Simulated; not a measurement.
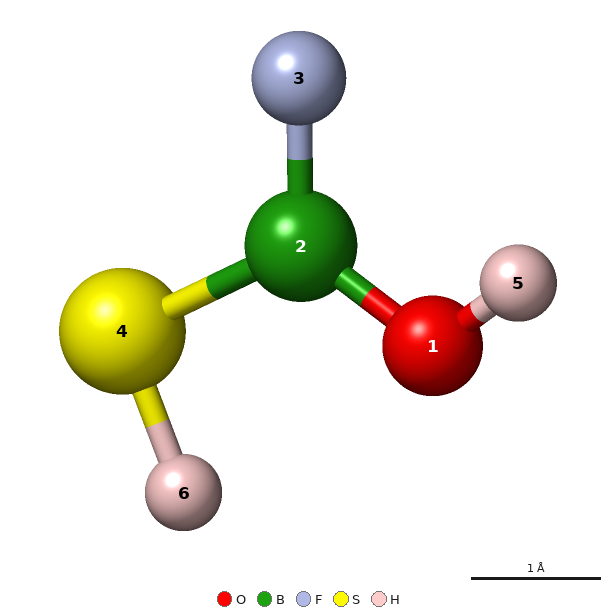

The view is orthographic, and the bar gives the scale. The computed structure is the end point of a PBE0-D4/def2-TZVP optimisation. No frequency run is at hand to confirm it as a minimum.

Write Cartesian coordinates in Å in the frame of the picture: x to the right, y up, z towards the viewer, origin at the mean of the atomic positions.

```xyz
6
BFH2OS
O    0.96  -0.39   0.46
B   -0.07   0.39   0.05
F   -0.08   1.70   0.34
S   -1.45  -0.27  -0.90
H    1.62   0.10   0.95
H   -0.98  -1.53  -0.91
```

Timing: the PBE0-D4/def2-TZVP relaxation behind this (6 atoms in its input) took 51 s (wall time) on 2 threads of AMD EPYC 7R13. The host was shared, so the time is rough. The program was a development build.
